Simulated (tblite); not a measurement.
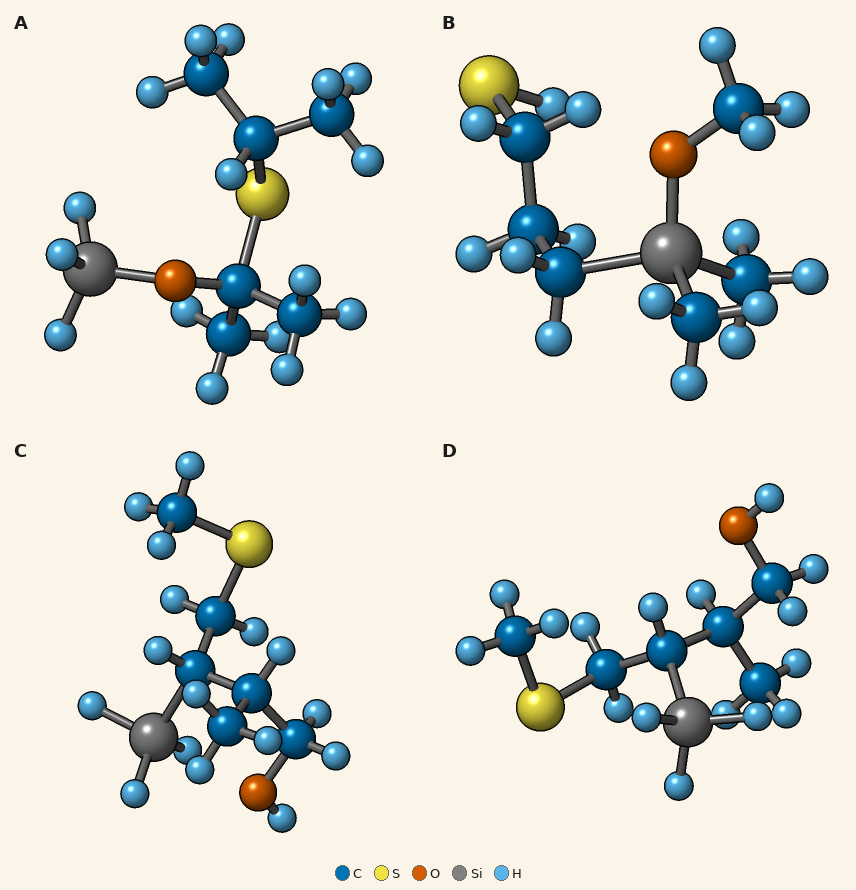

(Drawn from a calculation with tblite.)

```xyz
25
charge 0, multiplicity 1
C     3.3418    0.6844    0.1628
S     2.7754   -0.9979   -0.2147
C     1.1319   -0.9709    0.5608
C     0.1628   -0.0367   -0.1475
Si    0.3030   -0.2911   -2.0390
C    -1.2417   -0.1789    0.4592
C    -1.9862   -1.4202   -0.0188
C    -2.0721    1.0752    0.1758
O    -1.4629    2.1811    0.8099
H     3.2387    0.8653    1.2290
H     4.3875    0.7324   -0.1222
H     2.7689    1.4093   -0.4080
H     0.7973   -2.0064    0.4982
H     1.2633   -0.7098    1.6138
H     0.4736    0.9887    0.0781
H    -0.9105    0.2059   -2.6987
H     1.4226    0.4925   -2.5601
H     0.4651   -1.7106   -2.3396
H    -1.1293   -0.2353    1.5502
H    -1.3981   -2.3152    0.1656
H    -2.1918   -1.3565   -1.0847
H    -2.9324   -1.5221    0.5096
H    -3.0912    0.9303    0.5638
H    -2.1362    1.2430   -0.9079
H    -1.9906    2.9677    0.6414
```

> Which panel shows the molecule in this file?

D. The file holds C6H16OSSi, `CSC[C@@H]([SiH3])[C@H](C)CO`.

Cost: 4 timed runs behind this (inputs of 25 atoms) needed 1.4 to 1.5 s of wall time each, on one thread of Arm Neoverse V1. The hosts were shared, so the times are rough.
